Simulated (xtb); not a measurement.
# C4H5O (SMILES [O]C1C=CC1) at GFN2-xTB

Aim: the vertical doublet–quartet gap of C4H5O at GFN2-xTB, from 2 runs. 

The calculation is run with xtb 6.7.1.

9 further runs of the same task are left out: 9 set aside as unsound or not needed.

## Step 1: The system as given

C4H5O: 10 atoms, total charge 0, spin state doublet. As SMILES, `[O]C1C=CC1`. Geometry: relaxed at GFN2-xTB.

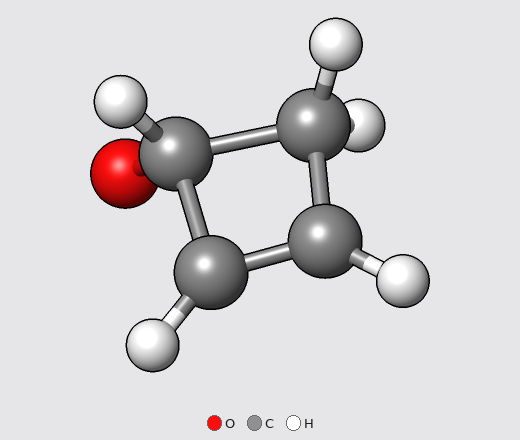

The structure, seen from a chosen angle (oxygen red, carbon grey, hydrogen white).

## Step 2: Energy and gradient at GFN2-xTB

in.coord reads:

```
$coord angs
    -1.4776100     0.2851000     1.4078600  O
    -0.3739800     0.4733000     0.7866800  C
     0.5135200    -0.8416700     0.5926400  C
     0.5409000    -0.7005700    -0.7159200  C
    -0.3036700     0.5417000    -0.7757600  C
     0.3241400     1.1868600     1.2797500  H
     0.8395000    -1.5166500     1.3573200  H
     1.0157200    -1.2511500    -1.5084300  H
    -1.2755800     0.4037600    -1.2430000  H
     0.1970500     1.4193200    -1.1811300  H
$end
```

Started as:

```console
xtb -u 1 --gfn 2 --grad -P 1 -- in.coord > out.txt 2> xtb.err
```

Output:

```text
* xtb version 6.7.1
[...]
          :  # basis functions                  25          :
[...]
          :  # electrons                        27          :
[...]
          :  Hamiltonian                  GFN2-xTB          :
[...]
          :  net charge                          0          :
          :  unpaired electrons                  1          :
[...]
   *** convergence criteria satisfied after 11 iterations ***
[...]
         ::                     SUMMARY                     ::
         :::::::::::::::::::::::::::::::::::::::::::::::::::::
         :: total energy             -15.027890662340 Eh    ::
         :: gradient norm              0.000316321574 Eh/a0 ::
         :: HOMO-LUMO gap              3.856424201429 eV    ::
         ::.................................................::
         :: SCC energy               -15.224120927742 Eh    ::
         :: -> isotropic ES            0.029384026794 Eh    ::
         :: -> anisotropic ES          0.000276244170 Eh    ::
         :: -> anisotropic XC          0.005923141041 Eh    ::
         :: -> dispersion             -0.004870787779 Eh    ::
         :: repulsion energy           0.196230265402 Eh    ::
         :: add. restraining           0.000000000000 Eh    ::
         :: total charge               0.000000000000 e     ::
         :::::::::::::::::::::::::::::::::::::::::::::::::::::
[...]
        14        1.0016           -0.3824107             -10.4059 (HOMO)
        15                         -0.2406897              -6.5495 (LUMO)
[...]
     #   Z          covCN         q      C6AA      α(0)
     1   8 O        0.855    -0.386    21.412     6.204
     2   6 C        3.977     0.181    17.653     5.970
     3   6 C        3.146    -0.020    28.247     8.695
     4   6 C        3.149    -0.019    28.209     8.688
     5   6 C        4.070    -0.080    21.945     6.654
     6   1 H        0.921     0.052     2.301     2.372
     7   1 H        0.926     0.077     2.015     2.220
     8   1 H        0.926     0.066     2.127     2.280
     9   1 H        0.925     0.075     2.034     2.230
    10   1 H        0.925     0.056     2.245     2.343
[...]
     #   Z sym  total        # sym  WBO       # sym  WBO       # sym  WBO
 ---------------------------------------------------------------------------
     1   8 O    1.747 --     2 C    1.379     3 C    0.146
     2   6 C    3.960 --     1 O    1.379     5 C    0.933     6 H    0.878
                             3 C    0.738
     3   6 C    3.897 --     4 C    1.949     7 H    0.958     2 C    0.738
                             1 O    0.146
     4   6 C    3.977 --     3 C    1.949     5 C    0.997     8 H    0.947
     5   6 C    3.982 --     4 C    0.997     9 H    0.961    10 H    0.956
                             2 C    0.933
     6   1 H    0.993 --     2 C    0.878
     7   1 H    0.994 --     3 C    0.958
     8   1 H    0.995 --     4 C    0.947
     9   1 H    0.994 --     5 C    0.961
    10   1 H    0.997 --     5 C    0.956
[...]
molecular dipole:
                 x           y           z       tot (Debye)
 q only:        1.078      -0.123      -0.806
   full:        1.276      -0.091      -0.871       3.933
molecular quadrupole (traceless):
[...]
          | TOTAL ENERGY              -15.027890662340 Eh   |
          | GRADIENT NORM               0.000316321574 Eh/α |
          | HOMO-LUMO GAP               3.856424201429 eV   |
           -------------------------------------------------
[...]
```

Standard error:

```text
normal termination of xtb
```

It took 0.034 s on 1 thread of Intel Xeon Platinum 8375C at 2.90GHz (Ice Lake), shared host.

## Step 3: The quartet at the same level

geom.xyz reads:

```xyz
10
start
O     -1.477610     0.285100     1.407860
C     -0.373980     0.473300     0.786680
C      0.513520    -0.841670     0.592640
C      0.540900    -0.700570    -0.715920
C     -0.303670     0.541700    -0.775760
H      0.324140     1.186860     1.279750
H      0.839500    -1.516650     1.357320
H      1.015720    -1.251150    -1.508430
H     -1.275580     0.403760    -1.243000
H      0.197050     1.419320    -1.181130
```

Started as:

```console
xtb geom.xyz --grad -u 3 --gfn 2 > run.log
```

Output (excerpt; [...] marks lines left out):

```text
* xtb version 6.7.1
[...]
          :  # basis functions                  25          :
[...]
          :  # electrons                        27          :
[...]
          :  Hamiltonian                  GFN2-xTB          :
[...]
          :  net charge                          0          :
          :  unpaired electrons                  3          :
[...]
   *** convergence criteria satisfied after 13 iterations ***
[...]
         ::                     SUMMARY                     ::
         :::::::::::::::::::::::::::::::::::::::::::::::::::::
         :: total energy             -14.843257166934 Eh    ::
         :: gradient norm              0.265225436444 Eh/a0 ::
         :: HOMO-LUMO gap              5.265676827258 eV    ::
         ::.................................................::
         :: SCC energy               -15.039487432336 Eh    ::
         :: -> isotropic ES            0.025408384081 Eh    ::
         :: -> anisotropic ES          0.001319977561 Eh    ::
         :: -> anisotropic XC          0.005291464198 Eh    ::
         :: -> dispersion             -0.004851703555 Eh    ::
         :: repulsion energy           0.196230265402 Eh    ::
         :: add. restraining           0.000000000000 Eh    ::
         :: total charge              -0.000000000052 e     ::
         :::::::::::::::::::::::::::::::::::::::::::::::::::::
[...]
        15        1.0000           -0.2094474              -5.6994 (HOMO)
        16                         -0.0159373              -0.4337 (LUMO)
[...]
molecular dipole:
                 x           y           z       tot (Debye)
 q only:        0.811       0.323      -0.602
   full:        0.877       0.440      -0.602       2.925
molecular quadrupole (traceless):
[...]
          | TOTAL ENERGY              -14.843257166934 Eh   |
          | GRADIENT NORM               0.265225436444 Eh/α |
          | HOMO-LUMO GAP               5.265676827258 eV   |
           -------------------------------------------------
[...]
```

Standard error:

```text
normal termination of xtb
```

It took 0.034 s on 1 thread of Intel Xeon Platinum 8375C at 2.90GHz (Ice Lake), shared host.

## Step 4: Summary of results

Level: GFN2-xTB.

| quantity | value |
| --- | --- |
| doublet: total energy | -15.02789 Eh |
| doublet: dipole moment | 3.93 D |
| doublet: HOMO energy (partly filled) | -10.41 eV |
| doublet: LUMO energy | -6.55 eV |
| doublet: dispersion energy | -12.79 kJ/mol |
| doublet: largest force on an atom | 0.009 eV/Å |
| doublet: mean polarisability (D4 model) | 47.7 bohr³ |
| quartet: total energy | -14.84326 Eh |
| quartet: dipole moment | 2.92 D |
| quartet: HOMO energy (partly filled) | -5.70 eV |
| quartet: LUMO energy | -0.43 eV |
| quartet: dispersion energy | -12.74 kJ/mol |
| quartet: largest force on an atom | 9.618 eV/Å |
| quartet: mean polarisability (D4 model) | 47.7 bohr³ |
| vertical energy of the quartet above the doublet | 5.024 eV |

The method runs without spin polarisation, so open shells lack the exchange term that lowers high spin: such gaps come out too high and can have the wrong sign. At this shape the quartet lies 5.02 eV (485 kJ/mol) above the doublet. Mulliken charges (doublet) run from -0.39 on O1 to +0.18 on C2. Mulliken charges (quartet) run from -0.34 on O1 to +0.19 on C2.
